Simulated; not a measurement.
# Stretching a chain: linear Co chain

Runs of a linear Co chain, by PBE; each point is a run of its own.

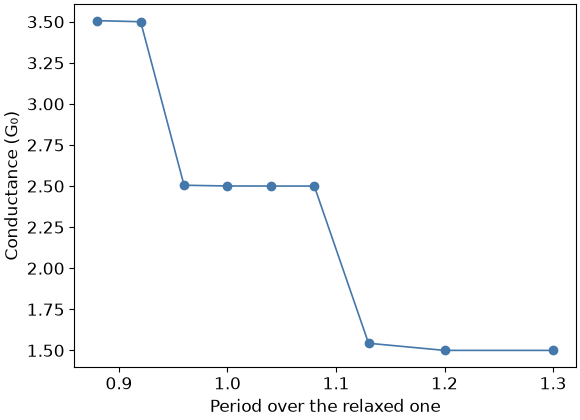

At the relaxed period the conductance is 2.50 G₀; squeezed to 0.88 of it the chain has 3.51 and drawn out to 1.30 it has 1.50. The atoms stay evenly spaced along the axis here, where a real chain might bend, pair up or break. The values count the open channels of a perfect chain, without contacts. Thermal smearing or an odd number of channels over both spins keeps some of them from being whole numbers.

Values given without a source come from calculations.

Measured cost of this study's runs, whether or not they are used above (SCF and transmission, PBE, spin-polarised, Co, 1 atom, cutoff 420 eV), all on 4 threads of Arm Neoverse V1, shared host:

| k-mesh | wall time |
| --- | --- |
| 1×1×41 | 20 s |
| 1×1×40 | 18 s |
| 1×1×38 | 53 s |
| 1×1×36 | 30 s |
| 1×1×35 | 29 s |
| 1×1×34 | 30 s |
| 1×1×32 | 72 s |
| 1×1×30 | 84 s |
| 1×1×28 | 61 s |
